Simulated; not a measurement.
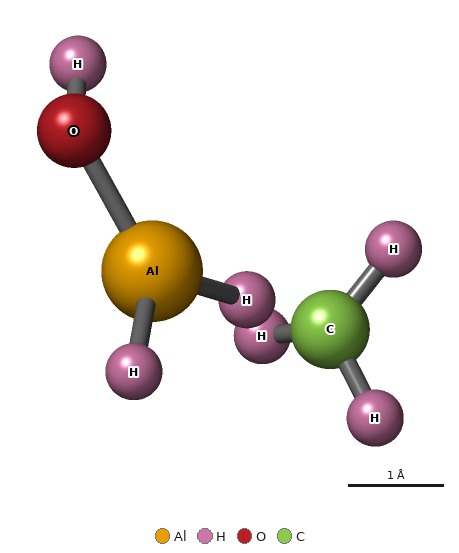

Figure 1. The input geometry (ball-and-stick view, seen at a tilt). Sticks mark near contacts.

# Molecular dynamics, with input and output: CH$_{6}$AlO (part 1 of 3)

The run: molecular dynamics of CH$_{6}$AlO, multiplicity 2. Method and program: UHF/6-31G*.

It belongs to a series of runs on one base structure; here: dynamics from the highest image of the converged band.

Input file:
```yaml
crystal:
  periodic: [false, false, false]
  atoms:
    - { symbol: Al, position_ang: [0.032214, -0.069512, -0.016873] }
    - { symbol: H, position_ang: [-0.017589, -0.049309, 1.771666] }
    - { symbol: H, position_ang: [1.358833, 0.149163, -0.861669] }
    - { symbol: O, position_ang: [-1.381603, -0.332183, -0.932329] }
    - { symbol: H, position_ang: [-2.227467, -0.471518, -0.535899] }
    - { symbol: C, position_ang: [-0.003222, -0.022061, 3.317263] }
    - { symbol: H, position_ang: [-0.498468, -0.940243, 3.590653] }
    - { symbol: H, position_ang: [1.047172, 0.014144, 3.557977] }
    - { symbol: H, position_ang: [-0.55147, 0.874717, 3.559211] }
magnetization:
  spin_polarized: true
  initial_magnetization: 1
basis:
  gaussian: { orbitals: "6-31G*" }
hamiltonian:
  xc: hf
md:
  timestep: 0.5
  n_steps: 200
  ensemble: nve
  temperature: 100.0
  initial_velocities: maxwell_boltzmann
  seed: 6596
```

Hardware: 1 thread of Arm Neoverse V1, 24 GiB of memory available, shared host.

Run as:
```bash
dft run input.yaml --threads 1 --pin off --max-ram 2048MiB --backend cpu --events-out ev --progress --plain --runs-dir out
```

What the program printed:
```
Engine: dft, aarch64-unknown-linux-gnu
Functional definition: HF
  exchange = exact_x
  correlation = 0
670 factors; integrals over basis functions are off by at most 6.7e-4 eV
mean field evaluation 1: about -9739.7282 eV, gradient 2.8e1 eV
mean field evaluation 2: about -9739.7582 eV, gradient 2.8e1 eV
mean field evaluation 4: about -9743.4231 eV, gradient 2.9e0 eV
mean field evaluation 8: about -9743.5869 eV, gradient 2.6e-1 eV
mean field -9743.58884950 eV, -358.0702857776 hartree, gradient 3.7e-5 eV, S^2 0.794457; 0 other end points of the search recorded, 0 dependent functions left out
the calculation of the forces begins
reference -9743.58884950 eV, -358.0702857776 hartree; 17, 16 occupied and 44, 45 virtual orbitals, 670 factors
md step     0: t =     0.00 fs  T =   100.0 K  F+E_penalty+E_count = -9743.58884950 eV  E_kin = 0.090482 eV  conserved = -9743.49836751 eV  (40 SCF iters)
these checks for a lower state are left out or cut short: starts, cluster_reference, orbital_swaps, neighbouring_geometries, increment
670 factors; integrals over basis functions are off by at most 6.9e-4 eV
mean field evaluation 16: about -9743.5877 eV, gradient 3.3e-3 eV
mean field -9743.58766621 eV, -358.0702422923 hartree, gradient 3.0e-5 eV, S^2 0.795432; 0 other end points of the search recorded, 0 dependent functions left out
the calculation of the forces begins
reference -9743.58766621 eV, -358.0702422923 hartree; 17, 16 occupied and 44, 45 virtual orbitals, 670 factors
md step     1: t =     0.50 fs  T =    98.7 K  F+E_penalty+E_count = -9743.58766621 eV  E_kin = 0.089343 eV  conserved = -9743.49832303 eV  (30 SCF iters)
[... from here on the SCF iterations and repeated set-up lines of each step are left out, up to the last step ...]
md step     2: t =     1.00 fs  T =    95.9 K  F+E_penalty+E_count = -9743.58501079 eV  E_kin = 0.086791 eV  conserved = -9743.49821966 eV  (30 SCF iters)
md step     3: t =     1.50 fs  T =    93.3 K  F+E_penalty+E_count = -9743.58247738 eV  E_kin = 0.084399 eV  conserved = -9743.49807810 eV  (31 SCF iters)
md step     4: t =     2.00 fs  T =    93.2 K  F+E_penalty+E_count = -9743.58227576 eV  E_kin = 0.084357 eV  conserved = -9743.49791835 eV  (32 SCF iters)
md step     5: t =     2.50 fs  T =    98.5 K  F+E_penalty+E_count = -9743.58691794 eV  E_kin = 0.089168 eV  conserved = -9743.49775008 eV  (32 SCF iters)
md step     6: t =     3.00 fs  T =   112.2 K  F+E_penalty+E_count = -9743.59906568 eV  E_kin = 0.101500 eV  conserved = -9743.49756618 eV  (32 SCF iters)
md step     7: t =     3.50 fs  T =   137.4 K  F+E_penalty+E_count = -9743.62164732 eV  E_kin = 0.124307 eV  conserved = -9743.49734075 eV  (33 SCF iters)
md step     8: t =     4.00 fs  T =   178.2 K  F+E_penalty+E_count = -9743.65828428 eV  E_kin = 0.161249 eV  conserved = -9743.49703567 eV  (33 SCF iters)
md step     9: t =     4.50 fs  T =   240.2 K  F+E_penalty+E_count = -9743.71393063 eV  E_kin = 0.217303 eV  conserved = -9743.49662722 eV  (36 SCF iters)
md step    10: t =     5.00 fs  T =   330.6 K  F+E_penalty+E_count = -9743.79532177 eV  E_kin = 0.299146 eV  conserved = -9743.49617596 eV  (38 SCF iters)
md step    11: t =     5.50 fs  T =   457.8 K  F+E_penalty+E_count = -9743.91021921 eV  E_kin = 0.414267 eV  conserved = -9743.49595252 eV  (39 SCF iters)
md step    12: t =     6.00 fs  T =   626.8 K  F+E_penalty+E_count = -9744.06366711 eV  E_kin = 0.567105 eV  conserved = -9743.49656180 eV  (38 SCF iters)
md step    13: t =     6.50 fs  T =   829.6 K  F+E_penalty+E_count = -9744.24953702 eV  E_kin = 0.750643 eV  conserved = -9743.49889430 eV  (39 SCF iters)
md step    14: t =     7.00 fs  T =  1032.6 K  F+E_penalty+E_count = -9744.43808984 eV  E_kin = 0.934310 eV  conserved = -9743.50378001 eV  (38 SCF iters)
md step    15: t =     7.50 fs  T =  1164.9 K  F+E_penalty+E_count = -9744.56521708 eV  E_kin = 1.054046 eV  conserved = -9743.51117142 eV  (37 SCF iters)
md step    16: t =     8.00 fs  T =  1127.0 K  F+E_penalty+E_count = -9744.53782373 eV  E_kin = 1.019754 eV  conserved = -9743.51806977 eV  (37 SCF iters)
md step    17: t =     8.50 fs  T =   851.3 K  F+E_penalty+E_count = -9744.28636193 eV  E_kin = 0.770288 eV  conserved = -9743.51607416 eV  (36 SCF iters)
md step    18: t =     9.00 fs  T =   429.0 K  F+E_penalty+E_count = -9743.88627943 eV  E_kin = 0.388137 eV  conserved = -9743.49814255 eV  (36 SCF iters)
md step    19: t =     9.50 fs  T =   161.7 K  F+E_penalty+E_count = -9743.62668242 eV  E_kin = 0.146320 eV  conserved = -9743.48036197 eV  (38 SCF iters)
md step    20: t =    10.00 fs  T =   300.1 K  F+E_penalty+E_count = -9743.76075569 eV  E_kin = 0.271548 eV  conserved = -9743.48920719 eV  (31 SCF iters)
md step    21: t =    10.50 fs  T =   722.6 K  F+E_penalty+E_count = -9744.16466551 eV  E_kin = 0.653781 eV  conserved = -9743.51088418 eV  (37 SCF iters)
md step    22: t =    11.00 fs  T =  1096.3 K  F+E_penalty+E_count = -9744.51134285 eV  E_kin = 0.991983 eV  conserved = -9743.51936012 eV  (42 SCF iters)
md step    23: t =    11.50 fs  T =  1235.8 K  F+E_penalty+E_count = -9744.63307399 eV  E_kin = 1.118208 eV  conserved = -9743.51486631 eV  (38 SCF iters)
md step    24: t =    12.00 fs  T =  1160.7 K  F+E_penalty+E_count = -9744.55730880 eV  E_kin = 1.050202 eV  conserved = -9743.50710669 eV  (38 SCF iters)
md step    25: t =    12.50 fs  T =   969.5 K  F+E_penalty+E_count = -9744.37837780 eV  E_kin = 0.877260 eV  conserved = -9743.50111815 eV  (38 SCF iters)
md step    26: t =    13.00 fs  T =   749.7 K  F+E_penalty+E_count = -9744.17615787 eV  E_kin = 0.678385 eV  conserved = -9743.49777330 eV  (40 SCF iters)
md step    27: t =    13.50 fs  T =   552.4 K  F+E_penalty+E_count = -9743.99626948 eV  E_kin = 0.499815 eV  conserved = -9743.49645431 eV  (40 SCF iters)
md step    28: t =    14.00 fs  T =   397.9 K  F+E_penalty+E_count = -9743.85628596 eV  E_kin = 0.359995 eV  conserved = -9743.49629142 eV  (39 SCF iters)
md step    29: t =    14.50 fs  T =   288.4 K  F+E_penalty+E_count = -9743.75755911 eV  E_kin = 0.260972 eV  conserved = -9743.49658701 eV  (33 SCF iters)
md step    30: t =    15.00 fs  T =   219.0 K  F+E_penalty+E_count = -9743.69507804 eV  E_kin = 0.198149 eV  conserved = -9743.49692857 eV  (32 SCF iters)
md step    31: t =    15.50 fs  T =   183.7 K  F+E_penalty+E_count = -9743.66338934 eV  E_kin = 0.166256 eV  conserved = -9743.49713297 eV  (32 SCF iters)
md step    32: t =    16.00 fs  T =   179.2 K  F+E_penalty+E_count = -9743.65927035 eV  E_kin = 0.162128 eV  conserved = -9743.49714265 eV  (31 SCF iters)
md step    33: t =    16.50 fs  T =   205.1 K  F+E_penalty+E_count = -9743.68257908 eV  E_kin = 0.185622 eV  conserved = -9743.49695668 eV  (31 SCF iters)
md step    34: t =    17.00 fs  T =   264.9 K  F+E_penalty+E_count = -9743.73626600 eV  E_kin = 0.239651 eV  conserved = -9743.49661467 eV  (32 SCF iters)
md step    35: t =    17.50 fs  T =   364.2 K  F+E_penalty+E_count = -9743.82577997 eV  E_kin = 0.329543 eV  conserved = -9743.49623707 eV  (33 SCF iters)
md step    36: t =    18.00 fs  T =   509.7 K  F+E_penalty+E_count = -9743.95730370 eV  E_kin = 0.461190 eV  conserved = -9743.49611359 eV  (39 SCF iters)
md step    37: t =    18.50 fs  T =   703.8 K  F+E_penalty+E_count = -9744.13359367 eV  E_kin = 0.636812 eV  conserved = -9743.49678184 eV  (39 SCF iters)
md step    38: t =    19.00 fs  T =   936.5 K  F+E_penalty+E_count = -9744.34635314 eV  E_kin = 0.847365 eV  conserved = -9743.49898799 eV  (39 SCF iters)
md step    39: t =    19.50 fs  T =  1174.0 K  F+E_penalty+E_count = -9744.56573009 eV  E_kin = 1.062242 eV  conserved = -9743.50348773 eV  (37 SCF iters)
md step    40: t =    20.00 fs  T =  1348.3 K  F+E_penalty+E_count = -9744.73048228 eV  E_kin = 1.219980 eV  conserved = -9743.51050229 eV  (37 SCF iters)
md step    41: t =    20.50 fs  T =  1360.5 K  F+E_penalty+E_count = -9744.74900257 eV  E_kin = 1.231002 eV  conserved = -9743.51800028 eV  (37 SCF iters)
md step    42: t =    21.00 fs  T =  1126.3 K  F+E_penalty+E_count = -9744.53790193 eV  E_kin = 1.019113 eV  conserved = -9743.51878869 eV  (36 SCF iters)
md step    43: t =    21.50 fs  T =   693.4 K  F+E_penalty+E_count = -9744.13101979 eV  E_kin = 0.627362 eV  conserved = -9743.50365786 eV  (36 SCF iters)
md step    44: t =    22.00 fs  T =   336.4 K  F+E_penalty+E_count = -9743.78638306 eV  E_kin = 0.304353 eV  conserved = -9743.48203035 eV  (36 SCF iters)
md step    45: t =    22.50 fs  T =   368.9 K  F+E_penalty+E_count = -9743.81778137 eV  E_kin = 0.333815 eV  conserved = -9743.48396681 eV  (31 SCF iters)
md step    46: t =    23.00 fs  T =   764.9 K  F+E_penalty+E_count = -9744.19838879 eV  E_kin = 0.692109 eV  conserved = -9743.50628004 eV  (41 SCF iters)
md step    47: t =    23.50 fs  T =  1195.1 K  F+E_penalty+E_count = -9744.60052408 eV  E_kin = 1.081366 eV  conserved = -9743.51915830 eV  (37 SCF iters)
md step    48: t =    24.00 fs  T =  1412.5 K  F+E_penalty+E_count = -9744.79504385 eV  E_kin = 1.278057 eV  conserved = -9743.51698724 eV  (37 SCF iters)
md step    49: t =    24.50 fs  T =  1392.9 K  F+E_penalty+E_count = -9744.76986804 eV  E_kin = 1.260342 eV  conserved = -9743.50952611 eV  (37 SCF iters)
md step    50: t =    25.00 fs  T =  1224.0 K  F+E_penalty+E_count = -9744.61055994 eV  E_kin = 1.107457 eV  conserved = -9743.50310328 eV  (38 SCF iters)
md step    51: t =    25.50 fs  T =   998.1 K  F+E_penalty+E_count = -9744.40220766 eV  E_kin = 0.903070 eV  conserved = -9743.49913752 eV  (38 SCF iters)
md step    52: t =    26.00 fs  T =   776.8 K  F+E_penalty+E_count = -9744.20006408 eV  E_kin = 0.702896 eV  conserved = -9743.49716771 eV  (39 SCF iters)
md step    53: t =    26.50 fs  T =   592.0 K  F+E_penalty+E_count = -9744.03212093 eV  E_kin = 0.535685 eV  conserved = -9743.49643628 eV  (39 SCF iters)
md step    54: t =    27.00 fs  T =   455.9 K  F+E_penalty+E_count = -9743.90884941 eV  E_kin = 0.412537 eV  conserved = -9743.49631227 eV  (35 SCF iters)
md step    55: t =    27.50 fs  T =   371.0 K  F+E_penalty+E_count = -9743.83205005 eV  E_kin = 0.335687 eV  conserved = -9743.49636263 eV  (34 SCF iters)
md step    56: t =    28.00 fs  T =   336.7 K  F+E_penalty+E_count = -9743.80104216 eV  E_kin = 0.304692 eV  conserved = -9743.49634972 eV  (34 SCF iters)
md step    57: t =    28.50 fs  T =   353.6 K  F+E_penalty+E_count = -9743.81610670 eV  E_kin = 0.319909 eV  conserved = -9743.49619766 eV  (32 SCF iters)
md step    58: t =    29.00 fs  T =   424.0 K  F+E_penalty+E_count = -9743.87959883 eV  E_kin = 0.383623 eV  conserved = -9743.49597616 eV  (34 SCF iters)
md step    59: t =    29.50 fs  T =   551.5 K  F+E_penalty+E_count = -9743.99494353 eV  E_kin = 0.499027 eV  conserved = -9743.49591656 eV  (34 SCF iters)
md step    60: t =    30.00 fs  T =   737.0 K  F+E_penalty+E_count = -9744.16330663 eV  E_kin = 0.666885 eV  conserved = -9743.49642199 eV  (40 SCF iters)
md step    61: t =    30.50 fs  T =   972.3 K  F+E_penalty+E_count = -9744.37779057 eV  E_kin = 0.879747 eV  conserved = -9743.49804372 eV  (38 SCF iters)
md step    62: t =    31.00 fs  T =  1231.2 K  F+E_penalty+E_count = -9744.61548484 eV  E_kin = 1.114022 eV  conserved = -9743.50146241 eV  (38 SCF iters)
md step    63: t =    31.50 fs  T =  1459.9 K  F+E_penalty+E_count = -9744.82821705 eV  E_kin = 1.320905 eV  conserved = -9743.50731192 eV  (37 SCF iters)
md step    64: t =    32.00 fs  T =  1570.7 K  F+E_penalty+E_count = -9744.93630158 eV  E_kin = 1.421181 eV  conserved = -9743.51512070 eV  (37 SCF iters)
md step    65: t =    32.50 fs  T =  1461.6 K  F+E_penalty+E_count = -9744.84298659 eV  E_kin = 1.322480 eV  conserved = -9743.52050679 eV  (37 SCF iters)
md step    66: t =    33.00 fs  T =  1099.0 K  F+E_penalty+E_count = -9744.50788944 eV  E_kin = 0.994397 eV  conserved = -9743.51349227 eV  (37 SCF iters)
md step    67: t =    33.50 fs  T =   653.7 K  F+E_penalty+E_count = -9744.08252020 eV  E_kin = 0.591465 eV  conserved = -9743.49105559 eV  (37 SCF iters)
md step    68: t =    34.00 fs  T =   478.0 K  F+E_penalty+E_count = -9743.91106447 eV  E_kin = 0.432509 eV  conserved = -9743.47855546 eV  (31 SCF iters)
md step    69: t =    34.50 fs  T =   743.8 K  F+E_penalty+E_count = -9744.16864292 eV  E_kin = 0.673009 eV  conserved = -9743.49563385 eV  (42 SCF iters)
md step    70: t =    35.00 fs  T =  1212.8 K  F+E_penalty+E_count = -9744.61370415 eV  E_kin = 1.097365 eV  conserved = -9743.51633877 eV  (36 SCF iters)
md step    71: t =    35.50 fs  T =  1545.7 K  F+E_penalty+E_count = -9744.91896631 eV  E_kin = 1.398611 eV  conserved = -9743.52035528 eV  (37 SCF iters)
md step    72: t =    36.00 fs  T =  1616.3 K  F+E_penalty+E_count = -9744.97636458 eV  E_kin = 1.462452 eV  conserved = -9743.51391279 eV  (37 SCF iters)
md step    73: t =    36.50 fs  T =  1481.2 K  F+E_penalty+E_count = -9744.84652568 eV  E_kin = 1.340246 eV  conserved = -9743.50627972 eV  (38 SCF iters)
md step    74: t =    37.00 fs  T =  1245.1 K  F+E_penalty+E_count = -9744.62752512 eV  E_kin = 1.126635 eV  conserved = -9743.50089019 eV  (38 SCF iters)
md step    75: t =    37.50 fs  T =   991.3 K  F+E_penalty+E_count = -9744.39477647 eV  E_kin = 0.896935 eV  conserved = -9743.49784134 eV  (38 SCF iters)
md step    76: t =    38.00 fs  T =   769.8 K  F+E_penalty+E_count = -9744.19288401 eV  E_kin = 0.696500 eV  conserved = -9743.49638404 eV  (40 SCF iters)
md step    77: t =    38.50 fs  T =   605.8 K  F+E_penalty+E_count = -9744.04391062 eV  E_kin = 0.548100 eV  conserved = -9743.49581028 eV  (34 SCF iters)
md step    78: t =    39.00 fs  T =   509.8 K  F+E_penalty+E_count = -9743.95693646 eV  E_kin = 0.461310 eV  conserved = -9743.49562689 eV  (35 SCF iters)
md step    79: t =    39.50 fs  T =   485.7 K  F+E_penalty+E_count = -9743.93507823 eV  E_kin = 0.439514 eV  conserved = -9743.49556461 eV  (35 SCF iters)
md step    80: t =    40.00 fs  T =   534.7 K  F+E_penalty+E_count = -9743.97937058 eV  E_kin = 0.483798 eV  conserved = -9743.49557297 eV  (34 SCF iters)
md step    81: t =    40.50 fs  T =   656.2 K  F+E_penalty+E_count = -9744.08950287 eV  E_kin = 0.593701 eV  conserved = -9743.49580216 eV  (34 SCF iters)
md step    82: t =    41.00 fs  T =   845.6 K  F+E_penalty+E_count = -9744.26166773 eV  E_kin = 0.765098 eV  conserved = -9743.49656954 eV  (40 SCF iters)
md step    83: t =    41.50 fs  T =  1089.3 K  F+E_penalty+E_count = -9744.48397670 eV  E_kin = 0.985630 eV  conserved = -9743.49834622 eV  (38 SCF iters)
md step    84: t =    42.00 fs  T =  1357.2 K  F+E_penalty+E_count = -9744.72975395 eV  E_kin = 1.227991 eV  conserved = -9743.50176280 eV  (38 SCF iters)
md step    85: t =    42.50 fs  T =  1593.5 K  F+E_penalty+E_count = -9744.94923332 eV  E_kin = 1.441814 eV  conserved = -9743.50741947 eV  (38 SCF iters)
md step    86: t =    43.00 fs  T =  1711.9 K  F+E_penalty+E_count = -9745.06382479 eV  E_kin = 1.548935 eV  conserved = -9743.51488965 eV  (37 SCF iters)
md step    87: t =    43.50 fs  T =  1612.7 K  F+E_penalty+E_count = -9744.97940555 eV  E_kin = 1.459220 eV  conserved = -9743.52018506 eV  (36 SCF iters)
md step    88: t =    44.00 fs  T =  1259.2 K  F+E_penalty+E_count = -9744.65346111 eV  E_kin = 1.139357 eV  conserved = -9743.51410388 eV  (35 SCF iters)
md step    89: t =    44.50 fs  T =   804.9 K  F+E_penalty+E_count = -9744.22135321 eV  E_kin = 0.728310 eV  conserved = -9743.49304293 eV  (36 SCF iters)
md step    90: t =    45.00 fs  T =   585.7 K  F+E_penalty+E_count = -9744.00936671 eV  E_kin = 0.529995 eV  conserved = -9743.47937163 eV  (31 SCF iters)
md step    91: t =    45.50 fs  T =   792.3 K  F+E_penalty+E_count = -9744.21060523 eV  E_kin = 0.716927 eV  conserved = -9743.49367815 eV  (30 SCF iters)
md step    92: t =    46.00 fs  T =  1226.3 K  F+E_penalty+E_count = -9744.62346836 eV  E_kin = 1.109575 eV  conserved = -9743.51389296 eV  (37 SCF iters)
md step    93: t =    46.50 fs  T =  1562.0 K  F+E_penalty+E_count = -9744.93234220 eV  E_kin = 1.413362 eV  conserved = -9743.51897989 eV  (42 SCF iters)
md step    94: t =    47.00 fs  T =  1660.6 K  F+E_penalty+E_count = -9745.01607667 eV  E_kin = 1.502588 eV  conserved = -9743.51348915 eV  (35 SCF iters)
md step    95: t =    47.50 fs  T =  1563.0 K  F+E_penalty+E_count = -9744.92066291 eV  E_kin = 1.414204 eV  conserved = -9743.50645922 eV  (37 SCF iters)
md step    96: t =    48.00 fs  T =  1362.2 K  F+E_penalty+E_count = -9744.73405774 eV  E_kin = 1.232577 eV  conserved = -9743.50148081 eV  (37 SCF iters)
md step    97: t =    48.50 fs  T =  1134.1 K  F+E_penalty+E_count = -9744.52481705 eV  E_kin = 1.026144 eV  conserved = -9743.49867338 eV  (39 SCF iters)
md step    98: t =    49.00 fs  T =   924.3 K  F+E_penalty+E_count = -9744.33359741 eV  E_kin = 0.836345 eV  conserved = -9743.49725247 eV  (40 SCF iters)
md step    99: t =    49.50 fs  T =   757.3 K  F+E_penalty+E_count = -9744.18176369 eV  E_kin = 0.685230 eV  conserved = -9743.49653342 eV  (41 SCF iters)
md step   100: t =    50.00 fs  T =   645.9 K  F+E_penalty+E_count = -9744.08050583 eV  E_kin = 0.584387 eV  conserved = -9743.49611843 eV  (36 SCF iters)
md step   101: t =    50.50 fs  T =   597.5 K  F+E_penalty+E_count = -9744.03644355 eV  E_kin = 0.540601 eV  conserved = -9743.49584262 eV  (35 SCF iters)
md step   102: t =    51.00 fs  T =   617.0 K  F+E_penalty+E_count = -9744.05396112 eV  E_kin = 0.558260 eV  conserved = -9743.49570091 eV  (35 SCF iters)
md step   103: t =    51.50 fs  T =   706.7 K  F+E_penalty+E_count = -9744.13520258 eV  E_kin = 0.639398 eV  conserved = -9743.49580414 eV  (35 SCF iters)
md step   104: t =    52.00 fs  T =   864.3 K  F+E_penalty+E_count = -9744.27838550 eV  E_kin = 0.782024 eV  conserved = -9743.49636165 eV  (35 SCF iters)
md step   105: t =    52.50 fs  T =  1079.8 K  F+E_penalty+E_count = -9744.47470465 eV  E_kin = 0.977002 eV  conserved = -9743.49770263 eV  (39 SCF iters)
```

The run behind this (9 atoms in its input) took 2.7 min on one thread of Arm Neoverse V1. The machine was shared, so the time is rough. The program was a development build.
